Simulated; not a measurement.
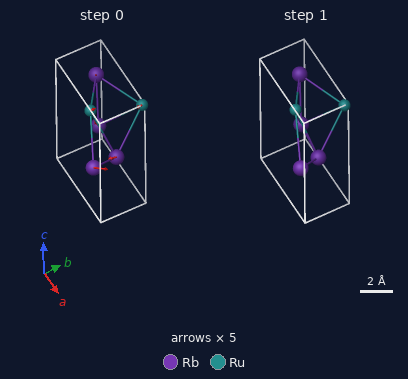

The structure of crystalline Rb₂Ru (built on the cubic Laves (C15)_227 type) (coarse preliminary run) before (left) and after (right) a relaxation, at one scale. The red arrows give the displacements (the part carried along by the change of the cell is left out), 5 times their true length.

A ball-and-stick model of the cell of the calculation, reduced to other axes, seen slightly off an axis. Lengths and directions refer to the drawn axes.

Computed with an electronic-structure code, DFT PBE, scalar-relativistic, plane waves, PAW.

Input
```yaml
crystal:
  lattice:
    - [-0.0919204729, 4.7096794686, 4.7381779874]
    - [4.4866931989, 0.0031144044, 4.6431431101]
    - [4.5304871187, 4.6584385111, -0.0406795154]
  atoms:
    - { symbol: Rb, position: [0.6287247431, 0.6343559605, 0.6115967685] }
    - { symbol: Rb, position: [0.1201530951, 0.6287646563, 0.6518346911] }
    - { symbol: Rb, position: [0.6213690518, 0.6240099897, 0.0877021218] }
    - { symbol: Rb, position: [0.6198509199, 0.1046066443, 0.6610906503] }
    - { symbol: Ru, position: [0.0219127163, 0.0071167574, -0.0286840929] }
    - { symbol: Ru, position: [0.2379894739, 0.2511459917, 0.2664598612] }
basis:
  ecutwfc: 420
kpoints:
  mp_grid: { grid: [4, 4, 4] }
hamiltonian:
  xc: pbe
scf:
  occupations: { method: gaussian, width: 0.1 }
output:
  forces: true
  stress: true
  eigenvalues: true
relax:
  adjacent_minimum: "off"
  f_tol: 0.015
  max_steps: 120
  cell: { stress_tol: 0.15 }
```

Launched with:
```bash
dft run input.yaml --threads 1 --pin off --max-ram 2560MiB --backend cpu --events-out ev --progress --plain --runs-dir out
```

Describe what moved and what it gained.

Answer. The run was cut off at its time limit before the relaxation converged, so the last structure is only a point on the way. Rb3 moves most relative to the cell: 0.19 Å along [3 3 1]. Largest moves by element: Rb 0.19 Å, Ru 0.09 Å. Cell: a 6.457 → 6.503 Å (+0.7 %), b 6.498 → 6.481 Å (−0.3 %), c 6.567 → 6.614 Å (+0.7 %), α 91.6° → 91.4°, γ 118.7° → 119.2°. Volume +0.6 %. Near-neighbour distances that change, for instance: Rb3–Rb4 3.623 → 3.354 Å, Rb3–Rb4 (another image) 3.008 → 3.256 Å, Rb1–Rb3 3.039 → 3.234 Å, Rb1–Rb3 (another image) 3.462 → 3.280 Å. The space group stays P1 (No. 1). After 1 geometry step the energy has fallen by 0.389 eV per cell of the calculation. The largest force component goes from 1 to 0.52 eV/Å. The pressure goes from 0.76 to 0.29 GPa. Cost: 2.1 min on 1 thread of Intel(R) Xeon(R) Platinum 8259CL CPU @ 2.50GHz (Skylake/Cascade Lake) (shared host), peak memory 0.59 GiB.
